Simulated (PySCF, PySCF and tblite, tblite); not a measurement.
# C3H3FN2Se: a path driven as rotation about a bond, and NMR exchange

Aim: the barrier and rate of rotation about a bond in C3H3FN2Se (`Nc1cn[se]c1F`), and what it does to NMR lines.

Programs: PySCF 2.14.0 with density-fitted response routines of our own, and tblite 0.8.0. All values are computed, except where a source is named. Atoms count from 0 throughout.

### 1 The molecule as given

10 atoms, charge 0, multiplicity 1; geometry from: force field or distance geometry start.

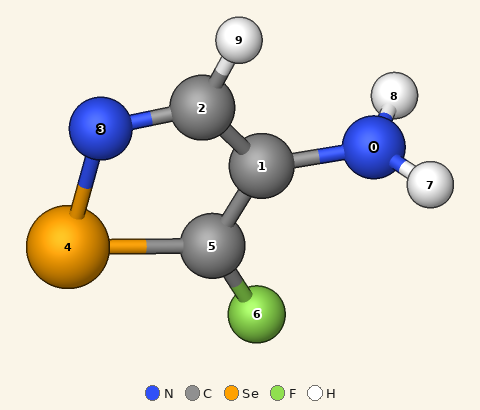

The starting geometry (nitrogen blue, carbon grey, selenium orange, fluorine green, hydrogen white), atoms numbered.

### 2 GFN2-xTB relaxation, start minimum

The job: settings as JSON, then the geometry in Å.

```
{"job": {"xc": "GFN2-xTB", "basis": "xTB", "kind": "relax"}, "charge": 0, "multiplicity": 1}
N     -1.532600     0.119000     0.148200
C     -0.100000     0.003700     0.003800
C      0.555600    -1.161100     0.194000
N      1.859600    -1.198100     0.045200
Se     2.460800     0.568200    -0.388300
C      0.645200     1.096000    -0.308700
F      0.198800     2.359500    -0.530300
H     -1.969000     0.343000     1.069800
H     -2.097800    -0.022400    -0.716600
H     -0.011700    -2.103200     0.460300
```

Launch:

```sh
$ OMP_NUM_THREADS=1 python ens_run.py task.json out
```

The driver reads the study from task.json and runs its stages one after another.

Log:

```text
step      E/eV     max force
  0    -588.75248    5.035
  1    -589.10117    1.651
  2    -589.17613    0.998
  3    -589.23072    0.598
  4    -589.24460    0.369
  5    -589.25774    0.342
  6    -589.26887    0.449
  7    -589.28848    0.427
  8    -589.30103    0.422
  9    -589.31655    0.467
 10    -589.33793    0.547
 11    -589.36366    0.567
 12    -589.38934    0.534
 13    -589.40651    0.462
 14    -589.41848    0.388
 15    -589.42704    0.310
 16    -589.43616    0.278
 17    -589.43980    0.244
 18    -589.44457    0.252
 19    -589.44941    0.277
 20    -589.45623    0.259
 21    -589.46174    0.159
 22    -589.46460    0.096
 23    -589.46553    0.066
 24    -589.46594    0.064
 25    -589.46633    0.049
 26    -589.46654    0.033
 27    -589.46662    0.021
 28    -589.46665    0.016
 29    -589.46668    0.016
 30    -589.46672    0.017
 31    -589.46676    0.020
 32    -589.46682    0.024
 33    -589.46694    0.048
 34    -589.46728    0.102
 35    -589.46806    0.242
 36    -589.46943    0.274
 37    -589.45440    1.268
 38    -589.47416    0.445
 39    -589.47850    0.263
 40    -589.48618    0.515
 41    -589.48567    1.129
 42    -589.50132    0.554
 43    -589.51646    0.330
 44    -589.57238    0.680
 45    -589.59387    0.807
 46    -589.60071    0.866
 47    -589.61497    1.043
 48    -589.62296    1.180
 49    -589.64594    0.318
 50    -589.66603    0.643
 51    -589.68911    0.830
 52    -589.71085    0.330
 53    -589.71718    0.606
 54    -589.72356    0.237
 55    -589.72752    0.180
 56    -589.72933    0.101
 57    -589.73060    0.095
 58    -589.73197    0.085
 59    -589.73339    0.089
 60    -589.73424    0.055
 61    -589.73460    0.054
 62    -589.73478    0.060
 63    -589.73498    0.038
 64    -589.73529    0.025
 65    -589.73540    0.025
 66    -589.73548    0.021
 67    -589.73553    0.017
 68    -589.73557    0.012
 69    -589.73560    0.014
 70    -589.73561    0.012
 71    -589.73562    0.006
 72    -589.73562    0.004
 73    -589.73562    0.004
 74    -589.73562    0.003
 75    -589.73562    0.002
```

Gain 0.983 eV; displacement 0.52 Å root mean square.

### 3 Relaxed scan, rotation

The job: settings as JSON, then the geometry in Å.

```
{"job": {"xc": "GFN2-xTB", "basis": "xTB", "coordinate": [["t", [2, 1, 0, 7], 0.25], ["t", [2, 1, 0, 8], 0.25], ["t", [5, 1, 0, 7], 0.25], ["t", [5, 1, 0, 8], 0.25]], "kind": "drive"}, "charge": 0, "multiplicity": 1}
N     -1.585008     0.059354    -0.015791
C     -0.207509     0.016318    -0.031131
C      0.567272    -1.123440     0.323827
N      1.860283    -1.080992     0.198080
Se     2.410649     0.486910    -0.439255
C      0.628206     1.014477    -0.467110
F      0.228085     2.228790    -0.875389
H     -2.030127    -0.546096     0.655189
H     -1.987244     0.982797    -0.068850
H      0.124275    -2.033464     0.697901
```

Log:

```text
point  coordinate     E/eV
  0     19.700     -589.71765
  1     34.500     -589.66902
  2     49.300     -589.59911
  3     64.400     -589.52721
  4     79.700     -589.47655
  5     95.200     -589.46858
  6    110.500     -589.50680
  7    125.700     -589.57449
  8    140.600     -589.64717
  9    155.400     -589.70436
 10    170.100     -589.73301
 11    184.800     -589.72715
```

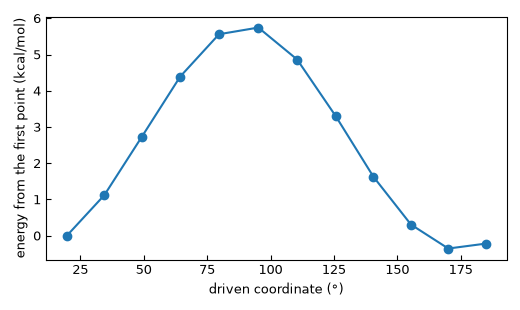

Energy along the scan.

### 4 Nudged elastic band, leg 1

Changed since step 3:

```diff
@@ -1,2 +1,2 @@
-{"job": {"xc": "GFN2-xTB", "basis": "xTB", "coordinate": [["t", [2, 1, 0, 7], 0.25], ["t", [2, 1, 0, 8], 0.25], ["t", [5, 1, 0, 7], 0.25], ["t", [5, 1, 0, 8], 0.25]], "kind": "drive"}, "charge": 0, "multiplicity": 1}
+{"job": {"xc": "GFN2-xTB", "basis": "xTB", "kind": "neb"}, "charge": 0, "multiplicity": 1}
 N     -1.585008     0.059354    -0.015791
```

Log:

```text
image   E - E0 / eV
  0       0.0000
  1       0.0663
  2       0.2020
  3       0.2703
  4       0.1935
  5       0.0596
  6      -0.0000
```

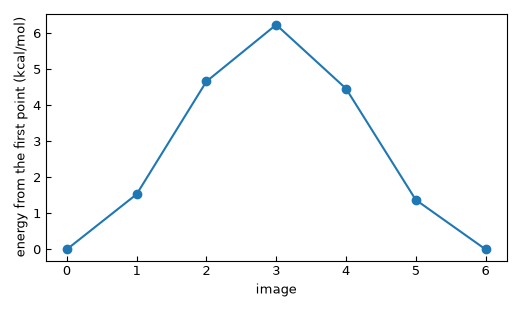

Energy along the band.

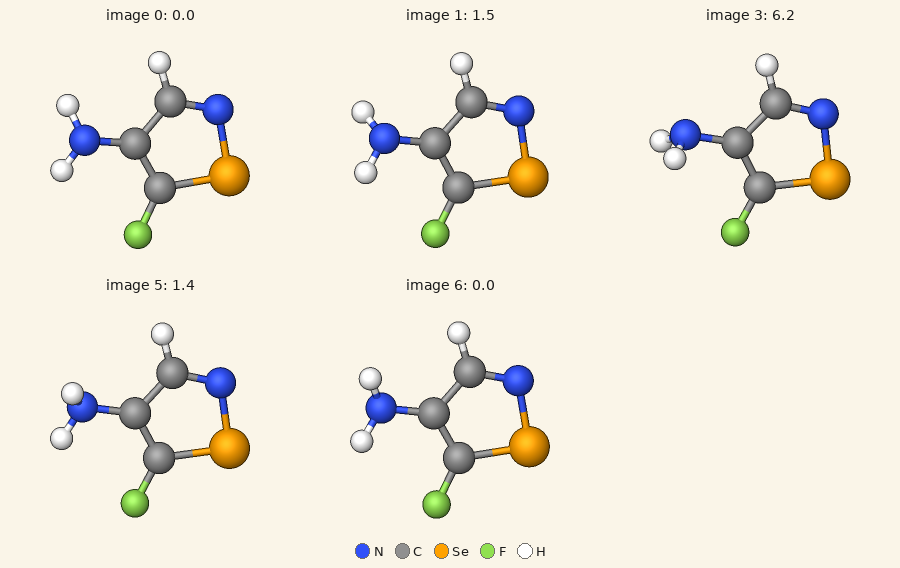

Images along the band, with energies in kcal/mol.

### 5 Saddle search, leg 1

The job: settings as JSON, then the geometry in Å.

```
{"job": {"xc": "GFN2-xTB", "basis": "xTB", "kind": "saddle"}, "charge": 0, "multiplicity": 1}
N     -1.608711    -0.064596     0.189601
C     -0.204085    -0.047508     0.045353
C      0.600429    -1.207033     0.205349
N      1.884300    -1.119257     0.037217
Se     2.384778     0.546350    -0.371817
C      0.594191     1.020459    -0.282109
F      0.162584     2.261765    -0.522594
H     -1.917710     0.568476     0.920175
H     -2.070970     0.207767    -0.672454
H      0.175193    -2.166423     0.451279
```

Log:

```text
step      E/eV     max force
  0    -589.46529   0.0531
  1    -589.46619   0.0032
lowest wavenumbers (cm-1): -322.1 167.4 230.9 290.4 323.3 388.4
```

Point group Cs; 1 imaginary mode, 322i cm⁻¹, carried by H7, H8. Steps downhill from it reached both ends.

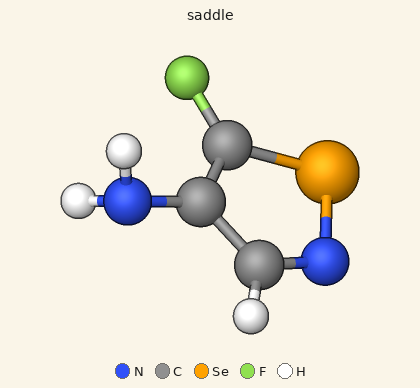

The saddle point.

### 6 Saddle search, other pyramid

The job: settings as JSON, then the geometry in Å.

```
{"job": {"xc": "GFN2-xTB", "basis": "xTB", "kind": "saddle"}, "charge": 0, "multiplicity": 1}
N     -1.610320    -0.063632     0.184806
C     -0.206312    -0.053490     0.033628
C      0.600758    -1.210063     0.202637
N      1.885912    -1.116913     0.045887
Se     2.383206     0.546999    -0.373112
C      0.591992     1.017093    -0.286647
F      0.157378     2.259928    -0.514135
H     -2.048229    -0.702636    -0.471754
H     -1.879427    -0.351808     1.120587
H      0.181442    -2.169219     0.458216
```

Log:

```text
step      E/eV     max force
  0    -589.39430   0.5741
  1    -589.42199   0.0231
  2    -589.42204   0.0020
lowest wavenumbers (cm-1): -293.9 165.4 236.9 293.0 321.1 389.8
```

Point group Cs; 1 imaginary mode, 294i cm⁻¹, carried by H7, H8. Steps downhill from it reached both ends.

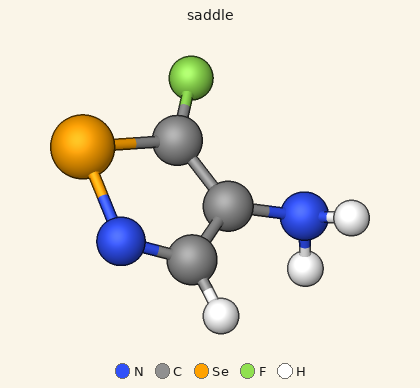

The saddle point.

### 7 DFT refinement, start: B3LYP-D3(BJ)/def2-SVP

The job: settings as JSON, then the geometry in Å.

```
{"job": {"xc": "B3LYP", "basis": "def2-SVP", "kind": "refine"}, "charge": 0, "multiplicity": 1}
N     -1.585008     0.059354    -0.015791
C     -0.207509     0.016318    -0.031131
C      0.567272    -1.123440     0.323827
N      1.860283    -1.080992     0.198080
Se     2.410649     0.486910    -0.439255
C      0.628206     1.014477    -0.467110
F      0.228085     2.228790    -0.875389
H     -2.030127    -0.546096     0.655189
H     -1.987244     0.982797    -0.068850
H      0.124275    -2.033464     0.697901
```

Log:

```text
step      E/eV     max force
  0    -74191.50062   1.3185
  1    -74191.56476   0.2872
  2    -74191.56660   0.0387
  3    -74191.56715   0.1272
  4    -74191.56748   0.0555
  5    -74191.56768   0.0200
  6    -74191.56771   0.0041
```

Wall time 74 s (1 thread of Arm Neoverse V1, shared host); peak memory 0.63 GiB.

Gain 0.067 eV; displacement 0.06 Å root mean square.

DFT refinement, saddle of leg 1: B3LYP-D3(BJ)/def2-SVP:

The job: settings as JSON, then the geometry in Å.

```
{"job": {"xc": "B3LYP", "basis": "def2-SVP", "kind": "refine"}, "charge": 0, "multiplicity": 1}
N     -1.610320    -0.063632     0.184806
C     -0.206312    -0.053490     0.033628
C      0.600758    -1.210063     0.202637
N      1.885912    -1.116913     0.045887
Se     2.383206     0.546999    -0.373112
C      0.591992     1.017093    -0.286647
F      0.157378     2.259928    -0.514135
H     -1.907507     0.570063     0.920518
H     -2.076548     0.219233    -0.671797
H      0.181442    -2.169219     0.458216
```

Log:

```text
step      E/eV     max force
  0    -74191.37896   1.4574
  1    -74191.44506   0.2239
  2    -74191.44641   0.0223
  3    -74191.44646   0.0148
```

It took 42 s on 1 thread of Arm Neoverse V1, shared host; peak memory 0.64 GiB.

The energy fell by 0.068 eV, and the atoms moved 0.03 Å (root mean square).

DFT refinement: B3LYP-D3(BJ)/def2-SVP:

The job: settings as JSON, then the geometry in Å.

```
{"job": {"xc": "B3LYP", "basis": "def2-SVP", "kind": "refine"}, "charge": 0, "multiplicity": 1}
N     -1.610512    -0.030993     0.177661
C     -0.204760    -0.093178     0.042251
C      0.629928    -1.234949     0.205068
N      1.912829    -1.116276     0.042878
Se     2.365690     0.559557    -0.374062
C      0.565143     0.994743    -0.278894
F      0.127836     2.227447    -0.503874
H     -2.071372    -0.645681    -0.484920
H     -1.901862    -0.293915     1.113197
H      0.243479    -2.210496     0.460807
```

Log:

```text
step      E/eV     max force
  0    -74191.34069   1.4076
  1    -74191.40321   0.1977
  2    -74191.40443   0.0175
  3    -74191.40444   0.0059
```

Run time: 42 s. Hardware: 1 thread of Arm Neoverse V1, shared host; peak memory 0.65 GiB.

Gain 0.064 eV; displacement 0.02 Å root mean square.

(Part 1 of 2 ends here.)
